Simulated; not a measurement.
# Single-point calculation, with input and output: Sc2BiF3

- system: Sc2BiF3 (P-3m1, 12 atoms in the cell)
- method: DFT PBE, scalar-relativistic, plane waves, PAW, no spin polarisation

The structure was made by a generator, so it may or may not be a known phase. Figures and captions count atoms from 1; the log counts them from 0 in places.

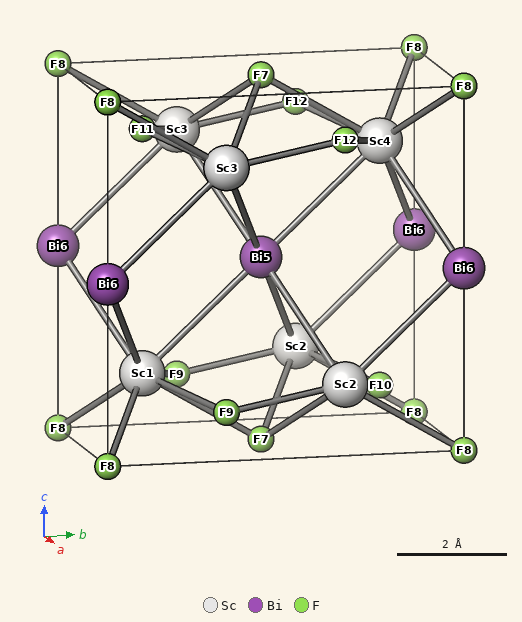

Figure 1. The structure as given in the input (ball-and-stick view of the cell of the calculation, seen slightly off an axis; atoms are numbered from 1 in the order of the input). An atom can appear more than once, as a periodic image.

Results in brief:

```tsv
quantity	value
outcome	converged
space group (tolerance 0.01 Å)	P-3m1 (164)
electrons treated	116
free energy	−38200.2938 eV
Fermi energy	12.234 eV
gap on the k-point mesh	0.15 eV
pressure	0.04 GPa
largest force (length of the vector)	0.022 eV/Å
hardware	1 thread of Arm Neoverse N1, 98 GiB of memory available, shared host
wall time	60 s
peak memory	0.65 GiB
```

Remarks:

Spin–orbit coupling is left out, which matters for Bi.

Input file:
```yaml
crystal:
  lattice:
    - [3.9099418224, 0.0, 0.0]
    - [-1.0e-10, 6.7722178911, 0.0]
    - [0.0, 0.0, 6.8540551773]
  atoms:
    - { symbol: Sc, position: [0.5, 0.1666666667, 0.1954773191] }
    - { symbol: Sc, position: [1.0, 0.6666666667, 0.1954773191] }
    - { symbol: Sc, position: [1.0, 0.3333333333, 0.8045226809] }
    - { symbol: Sc, position: [0.5, 0.8333333333, 0.8045226809] }
    - { symbol: Bi, position: [0.5, 0.5, 0.5] }
    - { symbol: Bi, position: [1.0, 1.0, 0.5] }
    - { symbol: F, position: [0.5, 0.5, 0.0] }
    - { symbol: F, position: [1.0, 0.0, 0.0] }
    - { symbol: F, position: [1.0, 0.3333333333, 0.1334457912] }
    - { symbol: F, position: [0.5, 0.8333333333, 0.1334457912] }
    - { symbol: F, position: [0.5, 0.1666666667, 0.8665542088] }
    - { symbol: F, position: [1.0, 0.6666666667, 0.8665542088] }
basis:
  ecutwfc: 420
kpoints:
  mp_grid: { grid: [6, 4, 4] }
hamiltonian:
  xc: pbe
scf:
  occupations: { method: gaussian, width: 0.2 }
  lower_state_search: "off"
output:
  forces: true
  stress: true
  eigenvalues: true
```

Run as:
```bash
dft run input.yaml --threads 1 --pin off --max-ram 2560MiB --backend cpu --events-out ev --progress --plain --runs-dir out
```

What the program printed:
```
Engine: dft, aarch64-unknown-linux-gnu
Pseudopotentials: kind: paw
Pseudopotential: Sc, paw, valence charge 11, recommended cutoff 420 eV (normal), Sc.paw
Pseudopotential: Bi, paw, valence charge 15, recommended cutoff 420 eV (normal), Bi.paw
Pseudopotential: F, paw, valence charge 7, recommended cutoff 420 eV (normal), F.paw
Functional definition: PBE
  parameter kappa = 0.804
  parameter beta = 0.06672455060314922
  exchange = pbe_x(kappa = kappa, mu = beta*pi^2/3)
  correlation = pbe_c(beta = beta)
Crystal: 12 atoms, lattice volume = 181.488 Å³
Basis set: ecut = 420 eV, 3593 PW (Γ), exchange–correlation on 54×96×96 points (8 copies of the dense FFT grid, shifted against one another)
Bands: 70, of which v1, the nominal top of the filled ones, is band 58 counted from 1 (57 counted from 0)
Symmetry: 8 space group operations
Space group: P-3m1 (ITA 164), of the structure as read, at distance tolerance 5.7e-5 Å
k-points: 40 of 96
Non-local potential: Sc, projectors of the file, l = 0: 3, l = 1: 2, l = 2: 3, l = 3: 1
Non-local potential: Bi, projectors of the file, l = 0: 2, l = 1: 2, l = 2: 2, l = 3: 2
Non-local potential: F, projectors of the file, l = 0: 2, l = 1: 2, l = 2: 1
PAW form: soft (Blöchl's): semilocal exchange-correlation on the pseudo side does not see the compensation charge
PAW one-centre angular grid: Sc, 590 points (default); XC on 64 Gauss nodes
PAW one-centre angular grid: Bi, 590 points (default); XC on 64 Gauss nodes
PAW one-centre angular grid: F, 110 points (default); XC on 64 Gauss nodes
Initial density: superposition of atomic densities (neutral atoms: chi_scale 0, normalization atom), corrected by the library's trained network
Initial wavefunctions: pseudopotential atomic-orbital guess
Functional: x = pbe(κ = 0.804, μ = 0.2195149727645171), c = pbe(β = 0.06672455060314922)
SCF iter   1: F=—  HF=-38200.300214 eV  |F-HF|=—  |Δ(HF+E_count)|=         —  Δρ=5.06e-3  dr2=5.76e-2  ethr=1.77e-3  ⟨swp⟩=5.1  Hψ=10225  notcnv=0
preconditioner: auto → Kerker (q_TF=auto, 2.532 Å⁻¹)  [metal: Δε(μ)=0.136 eV  Ē_g=11.732 eV  σ=0.200 eV  W_gap=0.36  n_scr=46 (ndim 8)  ℏωp=23.4 eV  f_vac=0.000  D(μ)=1.50/eV (n_scr^D=4)]
SCF iter   2: F=—  HF=-38200.293902 eV  |F-HF|=—  |Δ(HF+E_count)|=   6.31e-3  Δρ=2.36e-3  dr2=1.16e-2  ethr=4.97e-5  ⟨swp⟩=1.0  Hψ=3242  notcnv=0
SCF iter   3: F=—  HF=-38200.293403 eV  |F-HF|=—  |Δ(HF+E_count)|=   4.99e-4  Δρ=6.10e-4  dr2=7.91e-4  ethr=1.00e-5  ⟨swp⟩=2.0  Hψ=3041  notcnv=0
SCF iter   4: F=—  HF=-38200.293387 eV  |F-HF|=—  |Δ(HF+E_count)|=   1.65e-5  Δρ=2.11e-4  dr2=5.95e-5  ethr=6.82e-7  ⟨swp⟩=2.6  Hψ=4608  notcnv=0
SCF iter   5: F=—  HF=-38200.293755 eV  |F-HF|=—  |Δ(HF+E_count)|=   3.68e-4  Δρ=6.88e-5  dr2=6.88e-6  ethr=5.13e-8  ⟨swp⟩=2.0  Hψ=4793  notcnv=0
SCF iter   6: F=—  HF=-38200.293756 eV  |F-HF|=—  |Δ(HF+E_count)|=   1.49e-6  Δρ=1.84e-5  dr2=1.13e-6  ethr=5.93e-9  ⟨swp⟩=2.1  Hψ=3840  notcnv=0
SCF iter   7: F=—  HF=-38200.293756 eV  |F-HF|=—  |Δ(HF+E_count)|=   2.17e-7  Δρ=7.12e-6  dr2=2.07e-7  ethr=9.75e-10  ⟨swp⟩=2.1  Hψ=3226  notcnv=0
SCF iter   8: F=-38200.293756 eV  HF=-38200.293756 eV  |F-HF|=3.55e-8  |Δ(HF+E_count)|=   1.62e-8  Δρ=4.29e-6  dr2=5.15e-8  ethr=8.62e-11  ⟨swp⟩=5.8  Hψ=9911  notcnv=0
SCF 1 converged in 8 iterations: F = -38200.293756 eV  dr2 = 5.15e-8
  greatest PAW one-centre occupation: 0.998 electrons in one spin orbital (limit 2), on the Sc atom at site 3 (counted from 0), in its partial waves of l = 0
SCF converged after 8 iterations
Free energy (F): -38200.293756 eV
Harris-Foulkes:  -38200.293756 eV  (|F-HF|=3.55e-8)
Internal energy: -38200.266793 eV  (E = F + TS)
E sigma→0 (E₀):  -38200.280274 eV
Entropy (-TS):   -0.026964 eV (-2.247 meV/atom)
Fermi energy:    12.234010 eV
--- Per-component energies (eV) ---
  E_band       = -825.695911
  E_kinetic    = 2896.094661
  E_local      = -9161.622412  (includes V_loc(G=0)·N_el)
  E_nonlocal   = 1879.799267
  E_hartree    = 3207.380238
  E_xc         = -1203.214035
  E_vxc        = -1425.584332  (∫ρ·V_xc dr)
  E_paw        = -26349.893076  (= ΣΔE_a)
  E_vpaw       = -1429.152118  (= ΣTr[D̂ρ^β])
  E_aug_tail   = 0.011412  (compensation charges beyond the density's cutoff)
  E_ewald      = -9468.822848
  E_smearing   = -0.026964  (= −TS)
  E_closure    = -0.000000  (closes the sum)
  Σ components = -38200.293756   (vs F -38200.293756, Δ=0.00e0)
--- Forces (eV/Å), atoms counted from 1 ---
  atom   1  Sc    -0.00000000     0.00444315    -0.02112169
  atom   2  Sc    -0.00000000     0.00444315    -0.02112169
  atom   3  Sc     0.00000000    -0.00444315     0.02112169
  atom   4  Sc     0.00000000    -0.00444315     0.02112169
  atom   5  Bi     0.00000000     0.00000000     0.00000000
  atom   6  Bi     0.00000000     0.00000000     0.00000000
  atom   7  F      0.00000000     0.00000000     0.00000000
  atom   8  F     -0.00000000     0.00000000     0.00000000
  atom   9  F      0.00000000    -0.00025832     0.00384127
  atom  10  F      0.00000000    -0.00025832     0.00384127
  atom  11  F     -0.00000000     0.00025832    -0.00384127
  atom  12  F     -0.00000000     0.00025832    -0.00384127
  max |Σ_I F_I| component: 2.60e-18 eV/Å
--- Stress (GPa, compression-positive) ---
       -0.042188       0.000000      -0.000000
        0.000000      -0.053830       0.005472
       -0.000000       0.005472       0.222880
  P = ⅓ Tr σ = 0.0423 GPa (0.423 kbar)
--- Band table (eV; the first three rows and the last of 40) ---
  k-point 0: bands = ["-39.4452", "-39.4346", "-39.4295", "-39.4293", "-18.2723", "-18.2585", "-18.1483", "-18.0756", "-18.0558", "-18.0538", "-18.0394", "-18.0303", "-18.0282", "-17.9813", "-17.9491", "-17.9295", "-14.3571", "-14.0691", "-13.9605", "-13.9342", "-12.6570", "-12.4063", "-10.2940", "-10.2812", "-10.2809", "-10.2753", "-10.2712", "-10.2692", "-10.2525", "-10.2524", "-10.2283", "-10.2114", "0.4368", "1.5884", "3.1099", "3.1564", "3.5472", "3.5472", "3.7187", "3.7187", "3.7228", "3.9304", "3.9558", "4.2388", "4.5021", "4.5601", "5.4931", "5.7606", "6.3564", "6.3566", "6.4580", "6.5208", "8.1115", "9.9587", "10.0560", "10.8718", "12.1724", "12.1732", "12.3344", "12.3595", "12.3608", "12.8507", "12.9007", "12.9057", "13.1478", "13.3049", "13.3204", "13.4056", "13.4069", "13.4278"]
  k-point 1: bands = ["-39.4451", "-39.4346", "-39.4294", "-39.4293", "-18.2717", "-18.2599", "-18.1459", "-18.0761", "-18.0550", "-18.0530", "-18.0389", "-18.0310", "-18.0290", "-17.9816", "-17.9480", "-17.9325", "-14.3554", "-14.0694", "-13.9607", "-13.9339", "-12.6566", "-12.4061", "-10.2936", "-10.2811", "-10.2808", "-10.2753", "-10.2714", "-10.2697", "-10.2525", "-10.2524", "-10.2288", "-10.2114", "0.3915", "1.5179", "3.1573", "3.2573", "3.5515", "3.5515", "3.6667", "3.7125", "3.7125", "3.7868", "3.9954", "4.4686", "4.4980", "4.5540", "5.5361", "5.8256", "6.3581", "6.3583", "6.4600", "6.5274", "8.2434", "9.4970", "9.7988", "10.9480", "12.1779", "12.1783", "12.4769", "12.4778", "12.5076", "12.7733", "12.8929", "12.9670", "13.1709", "13.1840", "13.1990", "13.1995", "13.2899", "13.4441"]
  k-point 2: bands = ["-39.4450", "-39.4346", "-39.4294", "-39.4294", "-18.2710", "-18.2615", "-18.1434", "-18.0766", "-18.0542", "-18.0522", "-18.0383", "-18.0319", "-18.0298", "-17.9819", "-17.9468", "-17.9356", "-14.3538", "-14.0696", "-13.9608", "-13.9336", "-12.6563", "-12.4059", "-10.2932", "-10.2811", "-10.2808", "-10.2754", "-10.2715", "-10.2702", "-10.2525", "-10.2524", "-10.2294", "-10.2114", "0.3481", "1.4559", "3.1582", "3.4116", "3.5560", "3.5560", "3.6147", "3.7057", "3.7057", "3.7200", "4.0295", "4.3707", "4.4939", "4.7860", "5.6122", "5.8885", "6.3593", "6.3595", "6.4618", "6.5330", "8.3824", "9.0524", "9.5615", "11.0347", "12.1878", "12.1880", "12.6314", "12.6592", "12.6599", "12.7377", "12.9292", "12.9493", "12.9859", "12.9864", "13.0652", "13.2203", "13.2688", "13.4570"]
  k-point 39: bands = ["-39.4346", "-39.4346", "-39.4294", "-39.4294", "-18.2706", "-18.2706", "-18.2592", "-18.2592", "-18.0782", "-18.0782", "-18.0399", "-18.0399", "-17.9828", "-17.9828", "-17.9457", "-17.9457", "-13.9607", "-13.9607", "-13.9336", "-13.9336", "-12.6563", "-12.6563", "-10.2933", "-10.2933", "-10.2750", "-10.2750", "-10.2714", "-10.2714", "-10.2297", "-10.2297", "-10.2115", "-10.2115", "1.4560", "1.4560", "3.1581", "3.1581", "3.4118", "3.4118", "3.6145", "3.6145", "4.0293", "4.0293", "4.3709", "4.3709", "4.4938", "4.4938", "5.8887", "5.8887", "6.4616", "6.4616", "6.5329", "6.5329", "8.3817", "8.3817", "9.5615", "9.5615", "11.0349", "11.0349", "12.6313", "12.6313", "12.7381", "12.7381", "12.9500", "12.9500", "13.0640", "13.0640", "13.2684", "13.2684", "13.4577", "13.4577"]
```
